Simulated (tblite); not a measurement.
Molecular dynamics of C$_{4}$H$_{7}$NSSi (part 1 of 2)

- system: C$_{4}$H$_{7}$NSSi, SMILES [SiH3]Sc1ccc[nH]1
- method: GFN2-xTB Langevin dynamics, gas phase (tblite 0.8.0)

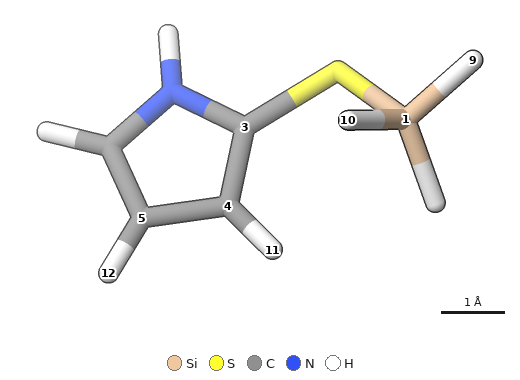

Figure 1. The starting structure (stick view, seen at a tilt; atoms are numbered from 1 in the order of the input).

Input
```
{"job": {"kind": "md", "xc": "GFN2-xTB", "basis": "xTB", "temperature": 300, "steps": 2000, "every": 50}, "charge": 0, "multiplicity": 1}
Si     2.750205    -0.087340     0.536811
S      1.311121     1.464054     0.160181
C     -0.189677     0.555837     0.253453
C     -0.495234    -0.744410    -0.059527
C     -1.865688    -0.918412     0.218082
C     -2.346061     0.274889     0.681935
N     -1.317806     1.165174     0.704078
H      2.875167    -0.924023    -0.650745
H      3.957962     0.674807     0.803431
H      2.261646    -0.842704     1.680827
H      0.180209    -1.480051    -0.448641
H     -2.423562    -1.823960     0.085179
H     -3.333064     0.554486     0.991303
H     -1.365896     2.131181     0.981642
```

The first line tells a small driver script what to run in tblite; the rest is the geometry in Å.

Run on 1 CPU thread, shared host.

Run as:
```bash
OMP_NUM_THREADS=1 python <driver script> task.json out
```

Log
```
t/fs     T/K      E/eV
    0.0   232.4   -545.60459
   25.0   174.1   -545.31090
   50.0   197.4   -545.15709
   75.0   265.5   -545.02305
  100.0   351.3   -544.88743
  125.0   298.0   -544.66062
  150.0   368.6   -544.75508
  175.0   494.7   -545.09404
  200.0   413.9   -545.08251
  225.0   252.9   -544.83894
  250.0   401.6   -544.84877
  275.0   555.1   -544.97839
  300.0   494.8   -544.95535
  325.0   304.8   -544.84068
  350.0   397.2   -544.98566
  375.0   338.0   -544.83489
  400.0   434.4   -545.20085
  425.0   448.1   -545.08574
  450.0   427.0   -545.01952
  475.0   373.9   -544.88226
  500.0   537.4   -544.82151
  525.0   555.0   -544.94825
  550.0   473.7   -545.01459
  575.0   396.1   -545.03711
  600.0   406.0   -545.10308
  625.0   346.7   -545.03727
  650.0   412.8   -545.18256
  675.0   374.2   -545.14199
  700.0   295.4   -545.14729
  725.0   385.1   -545.03810
  750.0   314.5   -544.99922
  775.0   305.0   -544.92422
  800.0   372.6   -544.87579
  825.0   391.9   -545.01734
  850.0   331.3   -544.82293
  875.0   507.8   -545.02334
  900.0   388.7   -545.06318
  925.0   241.7   -545.12245
  950.0   323.8   -544.96909
  975.0   275.5   -544.94727
 1000.0   303.6   -545.11609
```

Trajectory as extended XYZ (Å, eV, eV/Å), 33 of the 41 frames kept, from step=0 to step=40
```
14
Properties=species:S:1:pos:R:3:forces:R:3 step=0 time_fs=0.0 energy=-545.60459 temperature=232.4
Si    2.7502   -0.0873    0.5368   -0.0021  -0.0001  -0.0017
S     1.3111    1.4641    0.1602   -0.0043   0.0071   0.0044
C    -0.1897    0.5558    0.2535    0.0041  -0.0014   0.0012
C    -0.4952   -0.7444   -0.0595    0.0055  -0.0039   0.0074
C    -1.8657   -0.9184    0.2181    0.0016   0.0035  -0.0060
C    -2.3461    0.2749    0.6819   -0.0028   0.0024  -0.0085
N    -1.3178    1.1652    0.7041    0.0023  -0.0032  -0.0019
H     2.8752   -0.9240   -0.6507   -0.0019   0.0024  -0.0053
H     3.9580    0.6748    0.8034    0.0013  -0.0006  -0.0009
H     2.2616   -0.8427    1.6808    0.0010  -0.0025   0.0029
H     0.1802   -1.4801   -0.4486    0.0017  -0.0041   0.0034
H    -2.4236   -1.8240    0.0852   -0.0037   0.0067   0.0028
H    -3.3331    0.5545    0.9913   -0.0004   0.0001   0.0052
H    -1.3659    2.1312    0.9816   -0.0023  -0.0065  -0.0030
14
Properties=species:S:1:pos:R:3:forces:R:3 step=1 time_fs=25.0 energy=-545.31090 temperature=174.1
Si    2.7519   -0.0943    0.5000   -0.1851   0.8156   0.2932
S     1.3073    1.4663    0.1613   -0.2105   0.1748   0.0389
C    -0.2166    0.5841    0.2673   -0.1194  -0.1940   0.1724
C    -0.4399   -0.7534   -0.0362   -0.7735   1.7154   0.4562
C    -1.8322   -0.9378    0.2218    1.2617   0.4405   0.1221
C    -2.3649    0.2469    0.6981    1.2798  -0.7929  -0.4942
N    -1.3686    1.2028    0.7324    0.7203  -2.2420  -0.8227
H     2.5505   -1.0679   -0.5080   -0.0104  -0.7086  -0.5800
H     3.9646    0.6493    0.2922    0.3345   0.1244   0.0163
H     2.5409   -0.5372    1.8542   -0.0194  -0.2151   0.2602
H     0.3107   -1.4354   -0.4031   -0.4853   0.0782   0.0788
H    -2.2075   -1.9209    0.0789   -0.8660  -0.0734   0.1143
H    -3.3524    0.3668    1.0356   -0.6597   0.5125   0.2127
H    -1.3787    2.1596    1.0028   -0.2670   0.3646   0.1319
14
Properties=species:S:1:pos:R:3:forces:R:3 step=2 time_fs=50.0 energy=-545.15709 temperature=197.4
Si    2.7273   -0.0692    0.4533    0.4098  -0.5078  -0.2437
S     1.2902    1.5168    0.1897    0.5012   0.1551  -0.0198
C    -0.1579    0.5961    0.2854   -2.2342  -1.3697  -0.2969
C    -0.4467   -0.7033   -0.1074   -0.3783   0.2634   0.9244
C    -1.8253   -0.9921    0.2953    2.4575  -0.9666  -1.9128
C    -2.3352    0.1711    0.7492   -0.2862   0.1378  -0.0485
N    -1.3551    1.1271    0.7291    0.5545  -0.4910   0.0369
H     2.5797   -1.2641   -0.4272   -0.0139   0.5793   0.0732
H     3.9296    0.6720    0.0286   -0.2573  -0.2280   0.3256
H     2.6046   -0.6796    1.7931    0.0466   0.4472  -0.1867
H     0.3072   -1.3297   -0.5696   -0.6102  -0.1164   0.2429
H    -2.2236   -1.9874    0.0444   -0.1467   1.0269   0.5121
H    -3.3790    0.3322    0.9571    0.2857   0.4210   0.3366
H    -1.3800    2.0328    1.1318   -0.3284   0.6489   0.2568
14
Properties=species:S:1:pos:R:3:forces:R:3 step=4 time_fs=100.0 energy=-544.88743 temperature=351.3
Si    2.7801    0.0445    0.3585   -0.4302   0.1631  -1.3010
S     1.2100    1.5300    0.2327    0.3702   0.0003  -0.1567
C    -0.1893    0.5082    0.3170   -0.6161   0.2322  -0.6655
C    -0.4285   -0.7255   -0.2590   -2.5251   0.6371   1.8631
C    -1.7994   -1.0085    0.2247    1.9783   0.4840  -1.0005
C    -2.2582    0.0943    0.8915   -1.6920  -2.4769  -0.7244
N    -1.3443    1.0090    0.9078    3.3046   2.2603   0.0383
H     2.9191   -1.0238   -0.6390   -0.2374   0.0998  -0.3150
H     3.7702    0.9757   -0.0544    0.8748   0.4335   0.2761
H     2.4435   -0.7425    1.4690   -0.0889  -0.3941   1.3970
H     0.1757   -1.3097   -0.9263   -0.0146   0.0614   0.4182
H    -2.3131   -1.9038    0.0318   -0.4482  -0.6446  -0.1137
H    -3.2204    0.2929    1.2696   -0.7875  -0.0787   0.3864
H    -1.4530    1.9806    1.2231    0.3120  -0.7772  -0.1024
14
Properties=species:S:1:pos:R:3:forces:R:3 step=5 time_fs=125.0 energy=-544.66062 temperature=298.0
Si    2.7833    0.0887    0.2774    1.2476  -0.1198   1.1653
S     1.2032    1.5247    0.2435    0.2969   0.6312  -0.0557
C    -0.2522    0.5606    0.2091    0.5831   1.1383   1.5777
C    -0.4701   -0.6917   -0.2197   -1.7644  -1.9755   0.1595
C    -1.8062   -1.0619    0.1999    0.8458  -0.1514  -0.2951
C    -2.2163    0.0393    0.9117   -3.4825  -2.5422   0.7552
N    -1.3143    0.9784    1.0105    2.0053  -0.3152  -1.8199
H     2.7101   -0.5969   -1.0349    0.1903   0.1549   0.6224
H     4.0232    0.8446    0.7486   -0.7120  -0.0238  -1.0403
H     2.8168   -0.6415    1.6004   -0.7063  -0.2098  -0.8532
H     0.1319   -1.4910   -0.5968    0.5339   0.5825  -0.5781
H    -2.2507   -2.0795   -0.0299    0.3780   1.8777   0.5229
H    -3.1525    0.1513    1.4684    0.2788  -0.0995  -0.3619
H    -1.4357    1.7683    1.5830    0.3055   1.0522   0.2013
14
Properties=species:S:1:pos:R:3:forces:R:3 step=6 time_fs=150.0 energy=-544.75508 temperature=368.6
Si    2.8151    0.1101    0.2498   -0.7873   0.8345  -1.0029
S     1.2153    1.5967    0.2640   -0.7518  -0.7296   0.0747
C    -0.1991    0.4809    0.3426    0.0062   2.0012   0.0525
C    -0.4729   -0.6797   -0.2799   -2.1849  -1.4306   0.2360
C    -1.7924   -1.0798    0.1898    0.7631   1.4277  -0.0156
C    -2.2639   -0.0791    1.0230   -0.7265  -0.4634  -0.9868
N    -1.3307    0.8842    1.0191    1.2028   2.0110   1.0748
H     2.7359   -0.4493   -1.1340    0.1849  -0.0487   0.5316
H     3.8708    1.2091    0.0956   -0.3521  -1.0895   0.5954
H     2.1279   -0.8679    1.1598    0.9184   0.3647  -0.1832
H    -0.0390   -1.1829   -1.1089    0.7389  -0.1594   0.1525
H    -2.3478   -1.8889   -0.1925   -0.2087  -0.7134   0.0252
H    -3.2534    0.1299    1.4630    0.8763  -0.4784  -0.2957
H    -1.4442    1.8595    1.3921    0.3206  -1.5263  -0.2586
14
Properties=species:S:1:pos:R:3:forces:R:3 step=8 time_fs=200.0 energy=-545.08251 temperature=413.9
Si    2.7519    0.1501    0.1128   -1.0053   0.2730  -0.2692
S     1.1673    1.6212    0.3314    0.2482   0.1828  -0.1536
C    -0.2205    0.5794    0.3104    0.0715  -1.8891  -1.0889
C    -0.4956   -0.6310   -0.3186    0.2150   1.1597   0.0733
C    -1.7497   -1.0727    0.1594    1.2754  -3.0174  -2.9917
C    -2.1533   -0.2535    1.0798   -1.7696   3.6110   3.5555
N    -1.2331    0.8077    1.1385   -1.3357  -0.1838   1.3010
H     2.7155   -0.2411   -1.2940    0.3023   0.0573  -0.0098
H     3.7870    1.0341    0.5798    0.4471  -0.1749   0.0540
H     2.1637   -0.9468    0.8589    0.3309  -0.1426   0.2575
H     0.0788   -1.0391   -1.0974    0.4122  -0.4830  -0.5803
H    -2.2266   -1.9734   -0.2394    0.1794   0.4783   0.4728
H    -3.0693   -0.2804    1.7401    1.3234   0.2651  -0.9566
H    -1.1353    1.6139    1.7347   -0.6947  -0.1362   0.3360
14
Properties=species:S:1:pos:R:3:forces:R:3 step=9 time_fs=225.0 energy=-544.83894 temperature=252.9
Si    2.7289    0.1726    0.0612    0.7769  -1.0863   0.9972
S     1.1860    1.6520    0.3611   -0.5668  -0.8173  -0.2642
C    -0.2399    0.5640    0.3072   -0.0720  -0.7143  -1.1422
C    -0.5604   -0.5913   -0.4234    1.1336   0.2950   0.4039
C    -1.7009   -1.1352    0.2341    1.8060  -0.5177  -2.8544
C    -2.1387   -0.2967    1.1252    0.1017   3.5204   2.2191
N    -1.2624    0.7778    1.1681    0.0009   0.1419   0.7121
H     3.1225    0.0091   -1.3355   -0.3683  -0.0717  -0.0383
H     3.9247    0.8450    0.6748   -0.6669  -0.3221  -0.1009
H     2.4200   -1.2738    0.7698    0.1792   1.8241  -0.8205
H    -0.0351   -1.0607   -1.2910   -0.4279   0.6692   1.2309
H    -2.1396   -1.9946   -0.0976   -1.0286  -1.9291  -0.5452
H    -2.9690   -0.2111    1.7594   -0.8115  -0.3812   0.5039
H    -1.2968    1.5911    1.7875   -0.0563  -0.6110  -0.3016
14
Properties=species:S:1:pos:R:3:forces:R:3 step=10 time_fs=250.0 energy=-544.84877 temperature=401.6
Si    2.7400    0.1517    0.0162    0.1863   1.7148  -0.5211
S     1.1518    1.5666    0.3745    0.5328   1.0047  -0.1635
C    -0.2988    0.6190    0.3294    1.6476  -0.8496  -0.1963
C    -0.4237   -0.6363   -0.3106   -1.0443   2.7092   1.6864
C    -1.6658   -1.0574    0.1452   -0.6415  -3.7173  -1.3848
C    -2.1247   -0.2080    1.0402   -1.8104   2.0768   2.7386
N    -1.2721    0.8540    1.2584   -0.2195  -2.2685  -2.0759
H     3.0338    0.0365   -1.3879    0.1104   0.0040  -0.3583
H     3.7650    0.7233    0.8339    0.5034   0.1614   0.1522
H     2.1261   -0.9439    0.5608   -0.7395  -2.1365   0.9039
H     0.1567   -1.1387   -1.0072    0.9104  -0.1636  -0.8831
H    -2.1349   -2.0510   -0.1129    0.4776   1.3924   0.2564
H    -3.0176   -0.1766    1.6325   -0.3440  -0.4137  -0.0827
H    -1.5126    1.6111    1.8574    0.4308   0.4859  -0.0718
14
Properties=species:S:1:pos:R:3:forces:R:3 step=11 time_fs=275.0 energy=-544.97839 temperature=555.1
Si    2.7552    0.1626   -0.0086    0.4672  -0.6734  -0.0569
S     1.1858    1.6142    0.3437   -0.2053  -0.4034   0.4859
C    -0.1974    0.5163    0.5100    0.4883   1.1101  -0.6765
C    -0.4619   -0.5878   -0.2191    1.5496  -1.7579  -1.7155
C    -1.7066   -1.1114    0.1785   -0.0096  -0.5121  -0.9952
C    -2.2408   -0.2157    1.0547    0.6359   0.1907  -0.5229
N    -1.3326    0.8154    1.1466   -1.6332   0.2505   2.2734
H     2.8839    0.1645   -1.4795   -0.2377  -0.3637   0.1940
H     3.9985    0.8943    0.3398   -0.4554  -0.2933   0.3059
H     2.5278   -1.2618    0.6482    0.1381   1.6395  -0.6171
H     0.2665   -0.9891   -0.9906   -1.1748   0.2785   1.1688
H    -2.1068   -1.9964   -0.3036   -0.1439   0.2641   0.5370
H    -3.1506   -0.1801    1.6116   -0.1227  -0.0697  -0.0543
H    -1.5360    1.4656    1.8975    0.7034   0.3404  -0.3268
14
Properties=species:S:1:pos:R:3:forces:R:3 step=12 time_fs=300.0 energy=-544.95535 temperature=494.8
Si    2.7749    0.2127   -0.0843   -0.3185  -0.1369   1.6716
S     1.1787    1.6358    0.3724   -0.7417  -1.1932  -0.1452
C    -0.2607    0.4741    0.3917    3.1394   1.5473   0.1956
C    -0.4396   -0.7403   -0.1603    0.1395  -1.1287  -1.3381
C    -1.7512   -1.1433    0.1966    0.3983   3.1105   1.7909
C    -2.2696   -0.1182    1.0557    1.5239  -2.2833  -1.4359
N    -1.2311    0.7610    1.2317   -2.8273   0.9758   0.7426
H     2.4137   -0.2757   -1.4127    0.4020   0.0347   0.0889
H     3.9802    1.0275    0.2678   -0.5482  -0.4510  -0.4852
H     2.5826   -0.8413    1.0649    0.2400   0.7937  -1.1905
H     0.3133   -1.2038   -0.8340   -1.1226   0.1778   0.6438
H    -2.2150   -2.0085   -0.1003   -0.9130  -1.4588  -0.4778
H    -3.2258   -0.0944    1.5465    0.3274   0.1918   0.0138
H    -1.3840    1.6632    1.6717    0.3007  -0.1796  -0.0745
14
Properties=species:S:1:pos:R:3:forces:R:3 step=14 time_fs=350.0 energy=-544.98566 temperature=397.2
Si    2.7699    0.2913   -0.2249    1.3087   0.4308   1.4523
S     1.1769    1.5514    0.3819   -0.1347   0.8494   0.1290
C    -0.1794    0.4788    0.4271   -1.2178  -1.4628  -0.2755
C    -0.4866   -0.7976   -0.0757    2.0764  -0.7157  -0.7765
C    -1.7248   -1.1770    0.4066   -1.6058   0.0897   0.3601
C    -2.2353   -0.1286    1.1633    1.6160  -0.8317  -1.4398
N    -1.2927    0.8635    1.1079   -0.8203  -0.5617   0.6912
H     2.1072   -0.3865   -1.3013    0.3408  -0.3749  -0.3472
H     3.8496    1.3466   -0.3747   -0.6759  -0.7466  -0.2684
H     3.2070   -0.4114    1.0807   -0.4097   0.1567  -1.1651
H     0.1416   -1.5602   -0.6684   -0.8136   1.7514   0.9585
H    -2.2654   -2.0868    0.1370    0.4143   0.4208   0.3029
H    -3.1269   -0.0769    1.7121   -0.6471   0.2844   0.3569
H    -1.4675    1.6658    1.6721    0.5689   0.7102   0.0217
14
Properties=species:S:1:pos:R:3:forces:R:3 step=15 time_fs=375.0 energy=-544.83489 temperature=338.0
Si    2.8081    0.2531   -0.2816    0.2322   0.3476  -1.2406
S     1.1325    1.5971    0.2994    0.4244  -0.9248  -0.5141
C    -0.2364    0.4813    0.4092    0.4685  -1.3144   0.5187
C    -0.4395   -0.8772    0.0405   -1.0337   2.3809   0.8526
C    -1.7408   -1.1646    0.5148   -0.3147   0.2320   0.1769
C    -2.2364   -0.0805    1.2044    0.4243  -0.5583  -0.1305
N    -1.2411    0.8684    1.2641   -1.3435  -0.2201  -0.9514
H     2.5876   -0.8432   -1.3170   -0.2091   0.6422   0.7255
H     3.6180    1.2609   -1.2278   -0.6379  -0.8972   1.3541
H     3.1920   -0.4532    0.9800   -0.0171   0.5175  -0.5420
H     0.0827   -1.5382   -0.5985    0.6114   0.0728  -0.1838
H    -2.2800   -2.0764    0.3418    0.0631  -0.0491   0.0058
H    -3.2289    0.0758    1.6084    0.4753  -0.0450   0.0705
H    -1.5527    1.8083    1.5029    0.8566  -0.1843  -0.1419
14
Properties=species:S:1:pos:R:3:forces:R:3 step=16 time_fs=400.0 energy=-545.20085 temperature=434.4
Si    2.7658    0.2772   -0.3650    0.0592  -0.0580  -0.2626
S     1.1610    1.5392    0.2131   -0.3034   0.4633   0.3355
C    -0.1830    0.4642    0.6105    0.3645  -1.6893  -1.3725
C    -0.4567   -0.8375    0.1170   -0.6918   2.0908   1.6795
C    -1.7603   -1.1660    0.5630    0.3106  -0.0642   0.1629
C    -2.2332   -0.0713    1.2462   -0.6912   0.3253   0.4661
N    -1.2717    0.9178    1.2348   -1.4100  -0.0696   0.8146
H     2.1498   -0.8082   -1.0734    0.0404  -0.2177  -0.4298
H     3.7725    1.0710   -1.0215   -0.1131   0.3257  -0.3851
H     3.4689   -0.2274    0.7594    0.2532  -0.4144   0.9455
H     0.2908   -1.4519   -0.2559    0.5612  -0.8998  -0.7804
H    -2.2485   -2.1372    0.4378    0.2333   0.7355   0.0054
H    -3.2006    0.0943    1.7775    1.1311  -0.2119  -0.6821
H    -1.3779    1.7773    1.7734    0.2561  -0.3158  -0.4969
14
Properties=species:S:1:pos:R:3:forces:R:3 step=18 time_fs=450.0 energy=-545.01952 temperature=427.0
Si    2.7063    0.2640   -0.5573    1.1174   0.1578  -0.5018
S     1.1536    1.5926    0.3582    0.7337  -0.6905  -0.5486
C    -0.2267    0.5078    0.5330    1.1225  -1.8644  -0.7793
C    -0.4325   -0.8054    0.0861   -0.6006   1.3028   0.6563
C    -1.7094   -1.1758    0.6065    0.7765  -0.8085  -0.5952
C    -2.1944   -0.1465    1.3327    0.8483   1.1240   0.5126
N    -1.2094    0.8448    1.3617   -2.0560   1.1029   0.5113
H     2.1433   -0.5422   -1.7013    0.1773   0.6371   0.6074
H     3.9503    1.1358   -1.0941   -1.5920  -0.6914   0.6342
H     3.3344   -0.7078    0.4085   -0.5726   0.5883  -0.2808
H     0.2316   -1.3305   -0.5574   -0.0388  -0.3165  -0.0875
H    -2.2019   -2.1391    0.5177    0.2561   0.3616  -0.2206
H    -3.1196   -0.1008    1.8625    0.0026   0.2988   0.1813
H    -1.2994    1.8346    1.6669   -0.1745  -1.2020  -0.0894
14
Properties=species:S:1:pos:R:3:forces:R:3 step=19 time_fs=475.0 energy=-544.88226 temperature=373.9
Si    2.6459    0.3008   -0.5469    0.1118   0.1113   1.0363
S     1.2280    1.5589    0.3775   -1.5182   0.6249   0.5720
C    -0.1886    0.4601    0.5422    0.8091  -0.0834  -1.5091
C    -0.4991   -0.7681   -0.0322    0.5052  -0.4189   0.6063
C    -1.6791   -1.1938    0.6103   -0.9256  -1.1973  -0.6220
C    -2.0983   -0.2093    1.4122   -0.6264   2.3913   0.7701
N    -1.2422    0.9024    1.2552   -0.8219  -2.3591   0.6767
H     1.9096    0.1256   -1.7492    0.1579  -0.4421  -0.9791
H     3.7957    1.2149   -0.4521   -0.1140  -0.5125  -0.2149
H     2.4372   -0.7388    0.4711    0.6517  -0.3266  -0.4657
H     0.0303   -1.4821   -0.6543    0.2737   0.7797   0.0832
H    -2.2983   -2.1060    0.4814    1.0219   0.6682  -0.0963
H    -3.0127   -0.1729    2.0049    0.5533   0.2442  -0.2289
H    -1.1870    1.6929    1.8507   -0.0785   0.5202   0.3716
14
Properties=species:S:1:pos:R:3:forces:R:3 step=20 time_fs=500.0 energy=-544.82151 temperature=537.4
Si    2.5786    0.2317   -0.5444    0.1565   0.1418  -0.6716
S     1.1742    1.6034    0.4175    1.3085  -0.2759  -0.8057
C    -0.1377    0.5168    0.4618   -1.5625  -1.3804   1.1270
C    -0.4138   -0.7703    0.0492   -0.2146  -0.4363  -0.9533
C    -1.6757   -1.1385    0.5544    0.5345   0.3811  -0.1647
C    -2.1478   -0.1477    1.3111    1.6016   2.0416   0.8250
N    -1.1413    0.8110    1.3511   -1.3021   1.5141   0.4776
H     2.6640    0.0690   -2.0154   -0.7140   0.1016   0.2928
H     3.7668    0.9450   -0.3115    1.0739   0.8972   0.3666
H     2.8759   -1.0572    0.0211   -0.5389  -0.3818   0.3916
H    -0.0113   -1.4432   -0.6904    0.7300   0.5303   0.0670
H    -2.2168   -1.9986    0.4055   -0.6286  -1.7517  -0.5879
H    -3.0042    0.0009    1.8956   -0.7725  -0.0388   0.4210
H    -1.2609    1.7414    1.8278    0.3283  -1.3428  -0.7855
```

Run time: the tblite run behind this (14 atoms in its input) took 47 s of wall time on one thread (processor not recorded).
